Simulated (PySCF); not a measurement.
# C3H6Al2Cl3F: what the fields show

```xyz
15

C    -1.8807   -1.6600    0.2049
C    -1.1692   -0.5522   -0.0098
C    -1.8489    0.7795   -0.1974
Al    0.7612   -0.9874   -0.0112
Cl    1.8403    0.0769   -1.5956
Al    2.8332    1.3534   -0.0904
F     4.4066    0.8564   -0.0834
Cl    2.2165    3.2744   -0.1662
Cl    1.8354    0.1994    1.5003
H    -2.9605   -1.6916    0.2589
H    -1.3735   -2.6084    0.3341
H    -1.6612    1.1503   -1.2058
H    -1.4372    1.5114    0.4988
H    -2.9249    0.7071   -0.0434
H     1.3583   -2.4014    0.0673
```

Geometry: GFN2-xTB.

The calculation used PySCF, PBE0/pcSseg-1, SCF density, gas phase, non-relativistic.

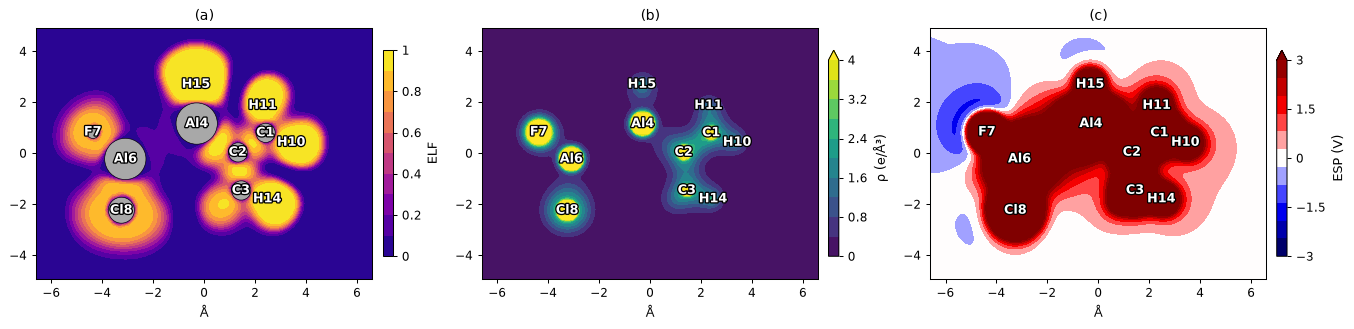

Figure 1. (a) ELF; (b) total electron density; (c) molecular electrostatic potential on the plane of atoms F7, Al6 and Cl8. Grey discs cover the atomic cores in the ELF map.

> Read the bonding off the picture.

The section cuts through C, Al, F, Cl and H sites.
C–C (1.33 Å): the density is about 2.3 e/Å³ at the midpoint; the ELF peaks at about 0.90 between the atoms (a short, multiple covalent bond).
Al–F (1.65 Å): ρ at the midpoint is about 0.86 e/Å³; the ELF peaks at about 0.85 in the valence shell of F, 0.5 Å from its nucleus, and is about 0.35 at the midpoint.
C–Al (1.98 Å): the density is about 0.7 e/Å³ at the midpoint; the ELF peaks at about 0.95 between the atoms: a polar covalent bond.
Al–Cl (2.02 Å): ρ is about 0.85 e/Å³ halfway; the ELF peaks at about 0.85 in the valence shell of Cl, 0.9 Å from its nucleus, and is about 0.80 at the midpoint.
C–H (1.08 Å): the density is about 2 e/Å³ at the midpoint; the ELF climbs to about 1 towards the hydrogen, as it does in any bond to H (an ordinary covalent bond to hydrogen).
The ELF also peaks beside Cl8 and F7, away from the bonds: lone-pair regions.
In this plane, outside the dense part of the molecule, the potential is most negative (−1.4 V) near F7.

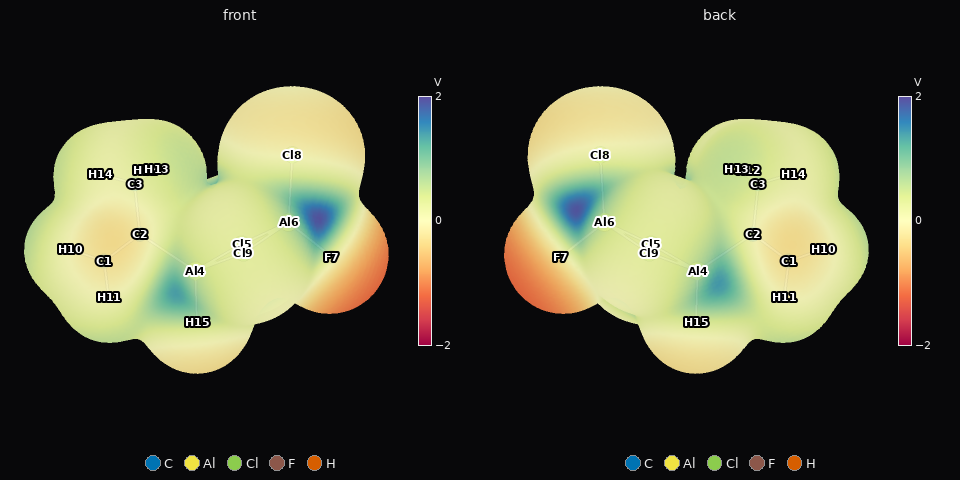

Figure 2. The electrostatic potential painted on the density surface at 0.001 e/bohr³, seen from the front and from behind; red is negative and blue positive.

> Which sites attract a positive test charge, and which a negative one?

A positive charge is drawn to the negative regions and a negative charge to the positive ones. The most negative region (about −1.2 V) lies over F7, the most positive (about +1.8 V) over Al6.

> How polar is the molecule by this calculation?

Its dipole moment is 2.14 D.

Cost: the PBE0/pcSseg-1 NMR shielding run behind this (15 atoms in its input) took 1.8 min of wall time on one thread of Arm Neoverse N1, with a peak memory of 1.1 GiB. The host was shared, so the time is rough.
